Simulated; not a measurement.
# C$_{2}$H$_{6}$F$_{2}$Si (SMILES CC(F)(F)[SiH3]): what the fields show

Input

```
crystal:
  periodic: [false, false, false]
  atoms:
    - {symbol: C, position_ang: [-0.477459, -1.245817, 0.554161]}
    - {symbol: C, position_ang: [0.353536, -0.399764, -0.367398]}
    - {symbol: F, position_ang: [0.064652, -0.747844, -1.666656]}
    - {symbol: F, position_ang: [1.679483, -0.715677, -0.180998]}
    - {symbol: Si, position_ang: [0.160608, 1.508368, -0.198996]}
    - {symbol: H, position_ang: [-0.230987, -1.023924, 1.593366]}
    - {symbol: H, position_ang: [-0.272453, -2.300030, 0.354335]}
    - {symbol: H, position_ang: [-1.538073, -1.050128, 0.390646]}
    - {symbol: H, position_ang: [0.530274, 1.895867, 1.185426]}
    - {symbol: H, position_ang: [1.053616, 2.161734, -1.183959]}
    - {symbol: H, position_ang: [-1.257796, 1.860214, -0.459327]}
basis:
  gaussian: {orbitals: def2-TZVPP}
hamiltonian: {xc: pbe0, dispersion: d4}
output: {orbitals: {seedname: orbitals}}
```

Launched as:

```sh
dft run in.yaml --threads 4 --pin off --events-out ev --progress --plain --max-ram 10444MiB
```

Geometry: PBE0-D4/def2-TZVP.

Method: RKS PBE0-D4/def2-TZVPP.

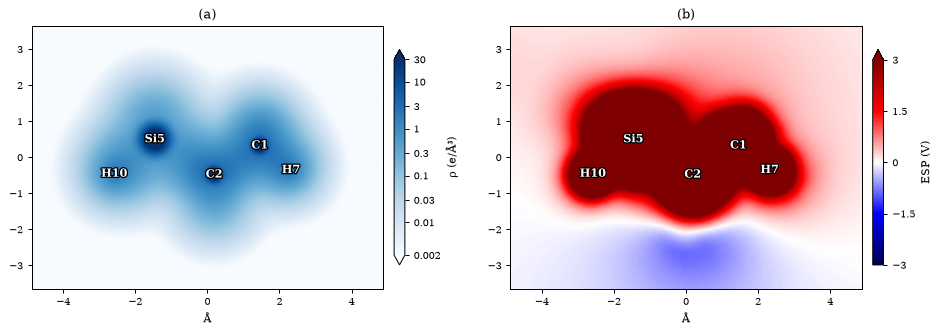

Figure 1. (a) electron density; (b) electrostatic potential on the plane of atoms C1, C2 and Si5.

**Interpret the plot.**

- The plane passes through C, Si and H nuclei.
- C–C (1.50 Å): the density is about 1.8 e/Å³ at the midpoint.
- C–Si (1.93 Å): ρ is about 0.96 e/Å³ halfway.
- C–H (1.09 Å): ρ is about 2 e/Å³ halfway.
- Si–H (1.48 Å): ρ at the midpoint is about 0.82 e/Å³.
- In this plane, outside the dense part of the molecule, the potential is most negative (−0.9 V) near F3, which lies off the plane.

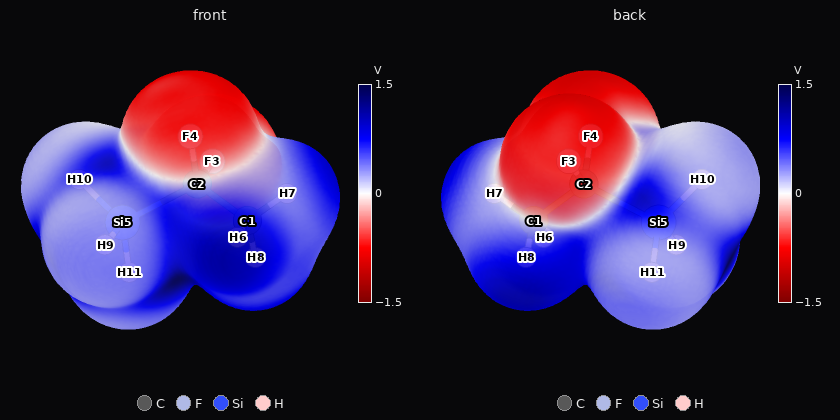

Figure 2. The electrostatic potential painted on the density surface at 0.002 e/bohr³, seen from the front and from behind; the colour scale runs from red (negative) to blue (positive).

**Where is the surface potential most negative and most positive?**

The most negative region (about −0.9 V) lies over F3 and F4, the most positive (about +1.4 V) over Si5.

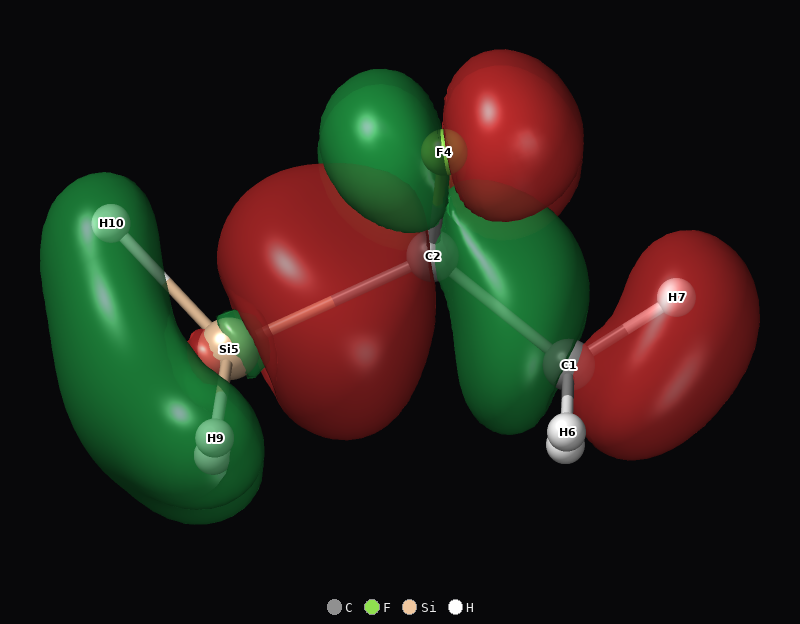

Figure 3. The HOMO at ±0.08 Å⁻³ᐟ² (green and red are the two phases), seen across its widest extent.

**Where does this orbital lie, and at what energy?**

Its weight (Hirshfeld) is mainly on C2 (about 25 %), Si5 (about 20 %), F3 (about 15 %), F4 (about 15 %) and C1 (about 10 %). Its energy is −8.55 eV.

Timing: the PBE0-D4/def2-TZVPP single point behind this (11 atoms in its input) needed 2.9 s on 4 threads of Arm Neoverse V1. The host was shared with other jobs. The program was a development build.
